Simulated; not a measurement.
# Scatterers in a linear Cu chain, part 5 of 5

Aim: how strongly do single defects scatter electrons in this chain?

DFT PBE, plane waves, PAW; relaxation of a chain's period (the session's first sound run).

So far, conductance of the junction (G₀): step 5 (the open system, spin collinear) 0.986; step 8 (transmission between the leads, spin none) 0.997.

## (10) A varied input

This step: DFT PBE, plane waves, PAW; transmission of a junction in a chain; changed: scf.algorithm = "density_mixing", scf.lower_state_search = "off".

System of this step: linear Cu chain, one Cu replaced by Os. The cell holds 13 atoms: 12 Cu and 1 Os. Cell: a = 7.500 Å, b = 7.500 Å, c = 30.149 Å, α = 90.0°, β = 90.0°, γ = 90.0°. Regions: held atoms, 7 atoms (7 Cu); free atoms, 6 atoms (5 Cu and 1 Os). Vacuum lies along a and b. The structure's axis is c.

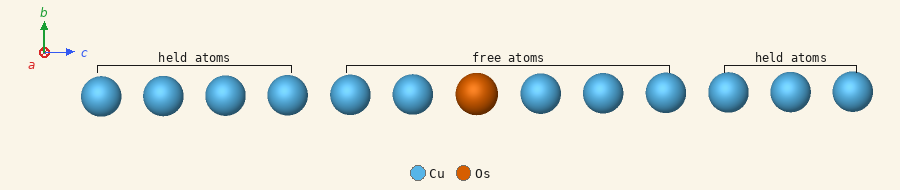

The cell of this step (copper blue, osmium orange).

The atoms of the transmission run (one Cu replaced by Os) are kept and the input is varied, to see whether the result depends on it. The ELF is not written this time.

The input, input.yaml:

```yaml
crystal:
  lattice:
    - [7.5, 0.0, 0.0]
    - [0.0, 7.5, 0.0]
    - [0.0, 0.0, 30.1489504612]
  atoms:
    - { symbol: Cu, position: [0.5, 0.5, 0.0] }
    - { symbol: Cu, position: [0.5, 0.5, 0.076371967] }
    - { symbol: Cu, position: [0.5, 0.5, 0.152743934] }
    - { symbol: Cu, position: [0.5, 0.5, 0.229115901] }
    - { symbol: Cu, position: [0.5, 0.5, 0.3062303928], spin: 0.1 }
    - { symbol: Cu, position: [0.5, 0.5, 0.3829609711], spin: 0.3 }
    - { symbol: Os, position: [0.5, 0.5, 0.461558733], spin: 2.28 }
    - { symbol: Cu, position: [0.5, 0.5, 0.5401545021], spin: 0.3 }
    - { symbol: Cu, position: [0.5, 0.5, 0.6168829595], spin: 0.1 }
    - { symbol: Cu, position: [0.5, 0.5, 0.6939796516] }
    - { symbol: Cu, position: [0.5, 0.5, 0.770884099] }
    - { symbol: Cu, position: [0.5, 0.5, 0.847256066] }
    - { symbol: Cu, position: [0.5, 0.5, 0.923628033] }
magnetization:
  spin_polarized: true
kpoints:
  mp_grid: { grid: [1, 1, 4] }
scf:
  occupations: { method: fermi_dirac, width: 0.05 }
  algorithm: density_mixing
  lower_state_search: "off"
hamiltonian:
  xc: pbe
output:
  transmission:
    e_range: [-2, 2]
    de: 0.035
    kmesh: [1, 1]
    reduced_basis: true
    leads: [[12, 0]]
  dos: { projected: true, e_range: [-4, 3] }
  write_potential: true
  write_density: true
  volumetric_format: npy
```

Started as:

```sh
dft run input.yaml --threads 4 --pin off --max-ram 8192MiB --backend cpu --events-out ev --progress --plain --runs-dir out
```

Numbers of over 12 decimals in the logs are rounded to 6 here.

The program printed:

```text
[...]
Crystal: 13 atoms, lattice volume = 1695.878 Å³
Basis set: ecut = 420 eV, 33213 PW (Γ)
Bands: 149, of which v1, the nominal top of the filled ones, is band 122 counted from 1 (121 counted from 0)
Symmetry: 8 space group operations
[...]
k-points: 3 of 4 (time reversal used)
[...]
Starting moments: Σ|m| = 3.08 μB on 5 of 13 sites
[...]
SCF iter   1: F=—  HF=-90862.418359 eV  |F-HF|=—  |Δ(HF+E_count)|=         —  Δρ=4.23e-2 (↑3.07e-2 ↓4.23e-2)  dr2=1.24e2  dr2_m=2.02e0  M=1.868 μB ∫|m|=2.157 μB  β_m=0.30  ethr=3.10e-3  ⟨swp⟩=7.2  Hψ=3752  notcnv=0  defer=10
[...]
SCF iter  15: F=—  HF=-90857.110957 eV  |F-HF|=—  |Δ(HF+E_count)|=   1.15e-1  Δρ=7.20e-3 (↑2.43e-3 ↓7.20e-3)  dr2=9.37e0  dr2_m=1.02e-1  M=5.131 μB ∫|m|=5.192 μB  β_m=0.30  ethr=8.47e-5  ⟨swp⟩=1.0  Hψ=789  notcnv=0  defer=105
[...]
spin-set hold released at iteration 15 (site moments' squared step at or under half its running peak, from the soft ceiling on): the magnetisation degrees of freedom join the quasi-Newton model from the next iteration; the mixer history was flushed
SCF iter  16: F=—  HF=-90856.798897 eV  |F-HF|=—  |Δ(HF+E_count)|=   3.12e-1  Δρ=4.83e-3 (↑2.40e-3 ↓4.83e-3)  dr2=5.52e0  dr2_m=3.10e-2  M=5.074 μB ∫|m|=5.149 μB  β_m=0.52  ethr=8.47e-5  ⟨swp⟩=3.2  Hψ=1411  notcnv=0  defer=105
[...]
SCF iter  41: F=-90856.751911 eV  HF=-90856.751911 eV  |F-HF|=4.63e-8  |Δ(HF+E_count)|=   3.55e-8  Δρ=1.44e-6 (↑7.76e-7 ↓1.44e-6)  dr2=5.61e-8  dr2_m=5.21e-9  M=4.391 μB ∫|m|=4.536 μB  ethr=3.61e-11  ⟨swp⟩=2.0  Hψ=2383  notcnv=0
SCF 1 converged in 41 iterations: F = -90856.751911 eV  dr2 = 5.61e-8
[...]
transmission: 76 of 456 steps passed
transmission: 114 of 456 steps passed
[...]
transmission: 456 of 456 steps passed
[...]
SCF converged after 41 iterations
Magnetization: 4.3910 μB (124.1955 up, 119.8045 down)
Absolute magnetization: 4.5404 μB (∫|ρ↑−ρ↓|, with the PAW one-centre terms)
[...]
Per-site moments (μB) at R_I (Å): [(0.017441, 0.949796), (0.017534, 0.949796), (0.022149, 0.949796), (0.035004, 0.949796), (0.090327, 0.954255), (0.298217, 0.954255), (2.266024, 0.977452), (0.298327, 0.954229), (0.090518, 0.954229), (0.034927, 0.956418), (0.021661, 0.949796), (0.017376, 0.949796), (0.017353, 0.949796)]
Free energy (F): -90856.751911 eV
[...]
Internal energy: -90856.587401 eV  (E = F + TS)
E sigma→0 (E₀):  -90856.669656 eV
Entropy (-TS):   -0.164511 eV (-12.655 meV/atom)
Fermi energy:    -3.032784 eV
[...]
--- Band table (eV; the first three rows and the last of 6) ---
  k-point 0 ↑: bands = [... 118 lower, -3.3217, -3.3216, -3.3216, -3.2091, -3.1702, -3.1702, -2.7347, -2.6749, ... 23 higher]
  k-point 1 ↑: bands = [... 118 lower, -3.3192, -3.3168, -3.3168, -3.2090, -3.1715, -3.1715, -2.9763, -2.3838, ... 23 higher]
  k-point 2 ↑: bands = [... 118 lower, -3.3123, -3.3123, -3.2182, -3.2086, -3.1728, -3.1728, -3.1725, -2.0487, ... 23 higher]
  k-point 2 ↓: bands = [... 118 lower, -3.1367, -3.1367, -3.0747, -2.8578, -2.8578, -2.8546, -2.4025, -1.9637, ... 23 higher]
--- Transmission ---
  basis      : 497 plane waves across, 38 finite elements along
  points     : 1, standing for a mesh of 1 x 1
[...]
filled         : 44.3 meV over the level at which it is neutral
    channels       : 1.000000e0 up, 1.000000e0 down
[...]
junction   : crystal 0 to crystal 0, 0.45 to 28.30 Å
    transmission   : 9.708839e-1 up, 9.994692e-1 down
[...]
conductance    : 1.3588e14 S/m² at 300 K (1.3750e14 on every other energy)
[...]
resistance     : 7.1646e-4 Ω µm² beyond half of each lead's own
```

It took 95 s on 4 threads of Intel Xeon 6975P-C (Granite Rapids), shared host; peak memory 4.5 GiB; 5.7 min of CPU time.

This step gave:

```
energy at zero smearing        : -90856.6697 eV
step of the lead's Hamiltonian : 7.8 meV
conductance of the junction    : 0.9865 G₀
```

Table of transmission by energy, zero at the Fermi level:

```tsv
energy (eV)	spin up	spin down
-2.0000	0.560	0.655
-1.7550	0.345	0.651
-1.7200	2.17	0.00494
-1.5100	2.21	0.263
-1.3350	2.92	0.290
-1.2650	2.79	0.458
-0.9850	1.77	1.13
-0.8450	1.38	1.21
-0.7400	1.20	1.20
-0.4950	1.02	1.14
-0.2500	0.978	1.11
-0.0050	0.971	0.999
0.2400	0.974	0.993
0.4850	0.978	1.000
0.7650	0.983	0.999
1.0100	0.988	0.999
1.2550	0.992	1.000
1.5000	0.996	1.000
1.7450	0.999	1.000
```

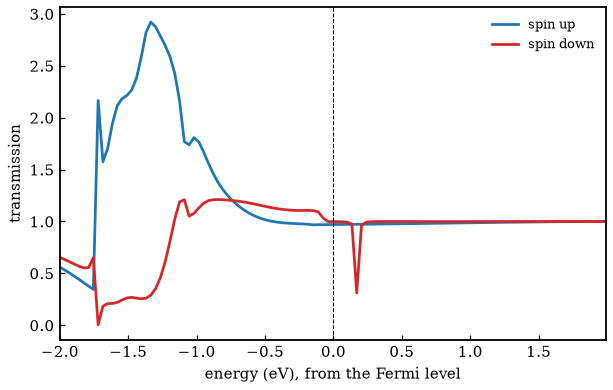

Transmission, plotted against energy.

Table of open channels of the lead by energy, zero at the Fermi level:

```tsv
energy (eV)	spin up	spin down
-2.000	1	1
-1.510	3	3
-0.985	4	4
-0.495	6	6
-0.005	1	1
0.485	1	1
1.010	1	1
1.500	1	1
```

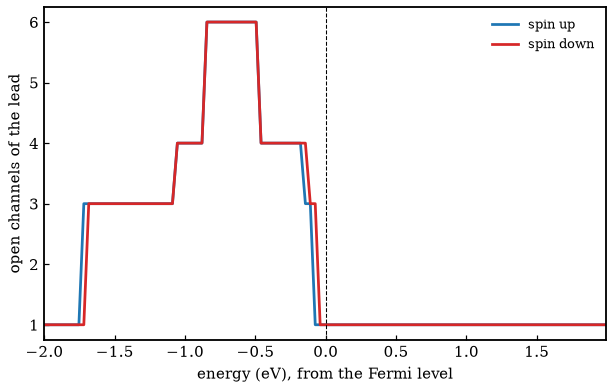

Open channels of the lead, plotted against energy.

It took 95 s against 85 s for the run it varies, and the conductance is 0.986 G₀ against 0.986 G₀.

The two runs compared:

```tsv
quantity	this run	the run it varies	difference
total moment (μB)	4.3910	4.3910	-5.7e-5
absolute moment (μB)	4.5404	4.5404	-5.4e-5
transmission at the energy nearest the Fermi level, spin up	0.97088	0.97089	-3.6e-6
transmission at the energy nearest the Fermi level, spin down	0.99947	0.99947	-1.4e-6
```

## (11) Summary of results

```yaml
conductance_of_the_perfect_wire: 1.10 G₀
conductance_one_cu_replaced_by_os: 0.986 G₀
thermopower_one_cu_replaced_by_os: 1.31 μV/K
conductance_two_cu_replaced_by_cd_2_periods_apart: 0.997 G₀
thermopower_two_cu_replaced_by_cd_2_periods_apart: -0.170 μV/K
```

In words: The lowest conductance comes with one Cu replaced by Os (0.986 G₀) and the highest with two Cu replaced by Cd, 2 periods apart (0.997 G₀); the error terms are large enough to blur that order. With one Cu replaced by Os, 90 % of the conductance of that run's own lead (1.10 G₀) is left, so it scatters little at the Fermi level. With two Cu replaced by Cd, 2 periods apart, 91 % of the conductance of that run's own lead (1.09 G₀) is left, so it scatters little at the Fermi level. Transport is coherent and elastic here: the atoms are frozen, so scattering by vibrations plays no part. The free region is short: held atoms still bear up to 0.4 eV/Å after a relaxation. Spin-orbit coupling is left out, which matters for the bands of heavy atoms. No search over magnetic orders was made; another may lie lower. One term of the program's error estimate for a conductance, of a junction or of the perfect wire, reaches 28 % in this session. A cell with an odd number of electrons ran without spin; a level of the scatterer near the Fermi level could split if spin were allowed. Conductances of a perfect chain off the multiples of half a G0 come from band edges within the thermal window; the square box also splits pairs of bands that an isolated chain keeps degenerate, which moves such edges. The lead's cell of one atom keeps the chain straight and evenly spaced; a zigzag or dimerised form may lie lower.

[Logs are printed without paths, hosts, clocks, repeated set-up lines and the standing remarks that a program may print on its own settings, such as how far it seeks lower states.]

[Hosts, paths, dates, database ids (printed as entryN), source tags and the programs' standing remarks are cut or masked in the printed files.]
